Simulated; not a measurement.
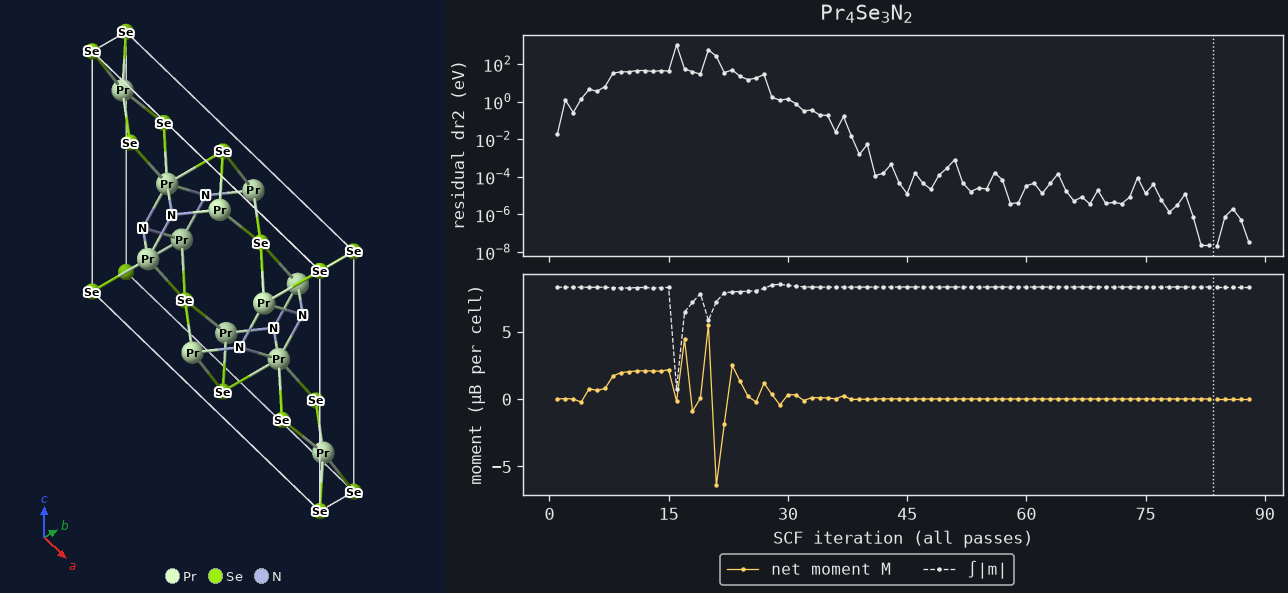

Beside the plot: the structure in its conventional cell.

The plot shows the SCF iterations of a calculation: density residual dr2, magnetic moments. The dotted line parts a first SCF on fewer bands from the closing SCF on all bands, which starts from the first one's density. The run starts from the density of an earlier run. dr2 is the charge part; the magnetisation has a residual of its own.

The run: Pr$_{4}$Se$_{3}$N$_{2}$ (C2/m, 9 atoms in the cell), by DFT, PAW plane waves, PBE; cutoff 420 eV, 5×5×5 k-mesh, Fermi–Dirac smearing of 0.0536 eV, collinear spins.

Was self-consistency reached?

Answer. Converged, in 88 iterations in all. There are 2 passes, of 83 and 5 iterations. In pass 1 (steps counted along the axis), the residual falls unevenly and jumps up by a factor of two or more 23 times on the way down, most sharply at step 2 (by a factor of about 60). After iteration 79 the program gave up density mixing and went on by direct minimisation of the free energy. The program keeps the magnetisation out of the quasi-Newton mixer until iteration 19 and then restarts the mixer with it. The state reached needn't be the lowest one.

Read the residual at the first and at the last step drawn.

Answer. It starts near 0.02 and ends near 3 × 10⁻⁸ eV.

How do the moments develop?

Answer. The net moment stays near 0.0 μB per cell, with excursions between −6.4 and 5.5 on the way. ∫|m| ends at 8.3 μB, so the local moments cancel.

Run time: the run behind this (9 atoms in its input) took 11 min of wall time on 2 threads (processor not recorded). The program was a development build.
